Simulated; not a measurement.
# NaMgCu (element-swapped structure): how the settings move a single-point run, part 2 of 2

Question: which choices in the input matter for NaMgCu (element-swapped structure)?

Reference level DFT PBE, plane waves, PAW, scalar-relativistic, no spin polarisation. Earlier steps stand in the parts before.

### 5 Changing settings: occupations.method methfessel_paxton, occupations.width 0.1

File input.yaml:

```yaml
crystal:
  lattice:
    - [3.951835, 0.0, 0.0]
    - [0.0, 3.951835, 0.0]
    - [0.0, 0.0, 6.223566]
  atoms:
    - { symbol: Cu, position: [0.0, 0.0, 0.0] }
    - { symbol: Cu, position: [0.5, 0.5, 0.0] }
    - { symbol: Na, position: [0.5, 0.0, 0.665] }
    - { symbol: Na, position: [0.0, 0.5, 0.335] }
    - { symbol: Mg, position: [0.5, 0.0, 0.25] }
    - { symbol: Mg, position: [0.0, 0.5, 0.75] }
  symmetry: { tolerance: 0.0003 }
kpoints:
  mp_grid: { grid: [5, 5, 3], shift: [0, 0, 0] }
magnetization:
  spin_polarized: false
scf:
  occupations: { method: methfessel_paxton, width: 0.1 }
hamiltonian:
  pseudopotentials: { kind: paw }
  xc: pbe
basis:
  ecutwfc: 420
output:
  forces: true
  stress: true
  eigenvalues: true
```

The run is started by

```
> dft run input.yaml --threads 1 --pin off --max-ram 2560MiB --backend cpu --events-out ev --progress --plain --runs-dir out
```

Standard output (excerpt; [...] marks lines left out):

```text
Warning: RAYON_NUM_THREADS=1 ignored (pool sized by the plan → 1); use --threads N
[...]
Pseudopotentials: kind: paw
Pseudopotential: Cu, paw, valence charge 19, recommended cutoff 420 eV (normal), Cu.paw
Pseudopotential: Na, paw, valence charge 9, recommended cutoff 420 eV (normal), Na.paw
Pseudopotential: Mg, paw, valence charge 10, recommended cutoff 420 eV (normal), Mg.paw
Functional definition: PBE
[...]
Crystal: 6 atoms, lattice volume = 97.193 Å³
Basis set: ecut = 420 eV, 1909 PW (Γ), exchange–correlation on 54×54×90 points (8 copies of the dense FFT grid, shifted against one another)
Bands: 46, of which v1, the nominal top of the filled ones, is band 38 counted from 1 (37 counted from 0)
Symmetry: 16 space group operations
Space group: P4/nmm (ITA 129), of the structure as read, at distance tolerance 1.4e-3 Å
k-points: 12 of 75
[...]
SCF converged after 8 iterations
Stability not checked: this state was not tested for a lower state beside it, because cold or Methfessel-Paxton smearing, or corrected tetrahedra, fill the levels in a way that the test cannot read (fill_not_monotonic; see scf.lower_state_search)
Free energy (F): -20068.067903 eV
[...]
E sigma→0 (E₀):  -20068.067224 eV
Entropy (-TS):   -0.002716 eV (-0.453 meV/atom)
Fermi energy:    9.089870 eV
[...]
--- Forces (eV/Å), atoms counted from 1 ---
  atom   1  Cu     0.00000000     0.00000000    -0.00000000
  atom   2  Cu     0.00000000     0.00000000    -0.00000000
  atom   3  Na     0.00000000     0.00000000     0.62148174
  atom   4  Na     0.00000000     0.00000000    -0.62148174
  atom   5  Mg     0.00000000     0.00000000    -0.52209204
  atom   6  Mg     0.00000000     0.00000000     0.52209204
[...]
--- Stress (GPa, compression-positive) ---
       14.326280       0.000000       0.000000
        0.000000      14.326280       0.000000
        0.000000       0.000000      17.154996
  P = ⅓ Tr σ = 15.2692 GPa (152.692 kbar)
--- Band table (eV; the first three rows and the last of 12) ---
[...]
```

It took 2 s on 1 thread of an x86-64 CPU, shared host; peak memory 0.43 GiB.

Changing the smearing hardly moves the energy: +0.4 meV/atom.

### 6 Changed: occupations.method cold, occupations.width 0.1, pseudopotentials.source jth

File input.yaml:

```yaml
crystal:
  lattice:
    - [3.951835, 0.0, 0.0]
    - [0.0, 3.951835, 0.0]
    - [0.0, 0.0, 6.223566]
  atoms:
    - { symbol: Cu, position: [0.0, 0.0, 0.0] }
    - { symbol: Cu, position: [0.5, 0.5, 0.0] }
    - { symbol: Na, position: [0.5, 0.0, 0.665] }
    - { symbol: Na, position: [0.0, 0.5, 0.335] }
    - { symbol: Mg, position: [0.5, 0.0, 0.25] }
    - { symbol: Mg, position: [0.0, 0.5, 0.75] }
  symmetry: { tolerance: 0.0003 }
kpoints:
  mp_grid: { grid: [5, 5, 3], shift: [0, 0, 0] }
magnetization:
  spin_polarized: false
scf:
  occupations: { method: cold, width: 0.1 }
hamiltonian:
  pseudopotentials: { kind: paw, source: jth }
  xc: pbe
basis:
  ecutwfc: 420
output:
  forces: true
  stress: true
  eigenvalues: true
```

The run is started by

```
> dft run input.yaml --threads 1 --pin off --max-ram 2560MiB --backend cpu --events-out ev --progress --plain --runs-dir out
```

Standard output (excerpt; [...] marks lines left out):

```text
Warning: basis.ecutwfc = 420 eV is below the records' recommended 1440 eV, and the density's cutoff is lower with it unless basis.ecutrho_ratio is high enough to keep the records' density cutoff: compare with a run at a higher cutoff
Warning: <dir> the checks of this Cu dataset prove no rule for summing its radial tables, as where they were carried onto another mesh than they were made on, and Gregory's rule is taken, under which a leading mesh point left out moves its sums only by what lay on the interval it spanned. [...]
Warning: <dir> the checks of this Na dataset prove no rule for summing its radial tables, as where they were carried onto another mesh than they were made on, and Gregory's rule is taken, under which a leading mesh point left out moves its sums only by what lay on the interval it spanned. [...]
Warning: <dir> the checks of this Mg dataset prove no rule for summing its radial tables, as where they were carried onto another mesh than they were made on, and Gregory's rule is taken, under which a leading mesh point left out moves its sums only by what lay on the interval it spanned. [...]
Warning: RAYON_NUM_THREADS=1 ignored (pool sized by the plan → 1); use --threads N
[...]
[... 1 set-up line as earlier in the session ...]
Pseudopotential: Cu, paw, valence charge 19, recommended cutoff 1350 eV (normal), Cu.paw
Pseudopotential: Na, paw, valence charge 9, recommended cutoff 1440 eV (normal), Na.paw
[...]
Bands: 46, of which v1, the nominal top of the filled ones, is band 38 counted from 1 (37 counted from 0)
[... 2 set-up lines as earlier in the session ...]
k-points: 12 of 75
[...]
SCF iter   1: F=—  HF=-20086.030984 eV  |F-HF|=—  |Δ(HF+E_count)|=         —  Δρ=4.40e-1  dr2=2.91e2  ethr=3.10e-3  ⟨swp⟩=11.8  Hψ=2906  notcnv=0
[...]
SCF iter  12: F=-20065.602258 eV  HF=-20065.602258 eV  |F-HF|=9.24e-9  |Δ(HF+E_count)|=   4.34e-8  S|Δr|=    0.00e0  Δρ=3.32e-6  dr2=1.02e-8  ethr=1.32e-10  ⟨swp⟩=3.0  Hψ=2055  notcnv=0
[...]
SCF converged after 12 iterations
Stability not checked: this state was not tested for a lower state beside it, because cold or Methfessel-Paxton smearing, or corrected tetrahedra, fill the levels in a way that the test cannot read (fill_not_monotonic; see scf.lower_state_search)
Free energy (F): -20065.602258 eV
[...]
E sigma→0 (E₀):  -20065.601552 eV
Entropy (-TS):   -0.002119 eV (-0.353 meV/atom)
Fermi energy:    10.192803 eV
[...]
--- Forces (eV/Å), atoms counted from 1 ---
  atom   1  Cu     0.00000000     0.00000000     0.00000000
  atom   2  Cu     0.00000000     0.00000000     0.00000000
  atom   3  Na     0.00000000     0.00000000     0.61854135
  atom   4  Na     0.00000000     0.00000000    -0.61854135
  atom   5  Mg     0.00000000     0.00000000    -0.53134641
  atom   6  Mg     0.00000000     0.00000000     0.53134641
[...]
--- Stress (GPa, compression-positive) ---
       14.378701       0.000000       0.000000
        0.000000      14.378701       0.000000
        0.000000       0.000000      17.270095
  P = ⅓ Tr σ = 15.3425 GPa (153.425 kbar)
--- Band table (eV; the first three rows and the last of 12) ---
[...]
```

It took 2.6 s on 1 thread of an x86-64 CPU, shared host; peak memory 0.38 GiB.

Total energies don't compare across a change of potentials; pressure, gap, moments and forces, where computed, barely move. The cutoff is far under what these potentials recommend, so these values carry a basis error that can be large.

### 7 Side by side

The summary covers parts 1 to 2.

```csv
run,ending,energy change,pressure (GPa),gap (eV),force (eV/Å),cycles,time
reference,converged,0,15.4,0.00,0.61,8,1.9 s
"1: starting moments, spin_polarized true, xc rpbe",converged,not comparable,18.0,0.00,0.57,19,21 s
"2: mp_grid.grid [4, 4, 2], xc rpbe",converged,not comparable,18.4,0.00,0.64,9,2.9 s
"3: occupations.method methfessel_paxton, occupations.width 0.1",converged,+0.4 meV/atom (σ→0),15.3,0.00,0.62,8,2 s
"4: occupations.method cold, occupations.width 0.1, pseudopotentials.source jth",converged,not comparable,15.3,0.00,0.62,12,2.6 s
```

Times don't compare one to one where runs were asked for different outputs or read a saved state (see the inputs); cycles may leave out searches for a lower state.

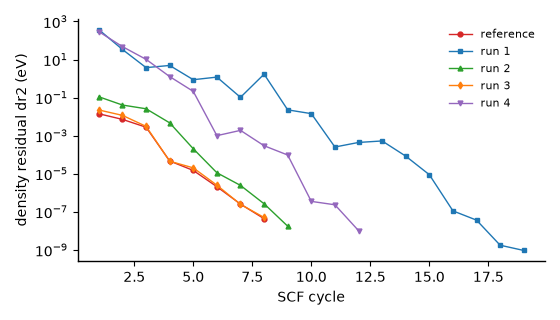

Residual by cycle in the longest SCF loop of each run; runs are numbered as in the table.

«occupations.method methfessel_paxton, occupations.width 0.1» moves the energy by +0.4 meV/atom. Run 4 ran under the cutoff that the potentials recommend, as the log warns, so basis error is mixed into its values, and swamps them where the cutoff is far short. The structure is not at rest: the sound run finds 15 GPa, so these are no properties of the relaxed crystal. 

Caveats on the reference run: its mesh is coarse for a cell with so small a gap or none; the structure is made up and not relaxed.
